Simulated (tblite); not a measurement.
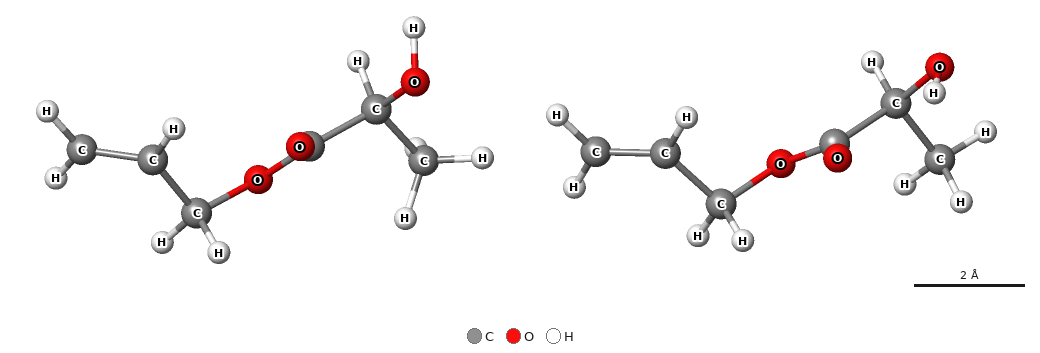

Two geometries of C6H10O3, drawn at one scale. One is the start of a relaxation, the other its converged end. A ball-and-stick model, seen from a free direction.

All numbers below come from GFN2-xTB geometry optimisation, gas phase in tblite 0.8.0. 

Q: Which of the two is the end point?

A: The right one is the relaxed one. The energy falls by 1.233 eV in 126 geometry steps. The largest move after the best rigid fit is that of an H atom, 1.35 Å. Largest moves by element: H 1.35 Å, O 0.39 Å, C 0.21 Å. Near-neighbour distances that change, for instance: C–O 1.282 → 1.206 Å, C–C 1.474 → 1.524 Å, C–O 1.371 → 1.325 Å, C–C 1.495 → 1.537 Å. Bond angles that change, for instance: O–C–C 125.2° → 112.5°, C–C–H 124.5° → 114.5°, O–C–C 115.6° → 122.0°. Groups turn about C–O by about 135°, C–C by about 45°, C–O by about 20°.
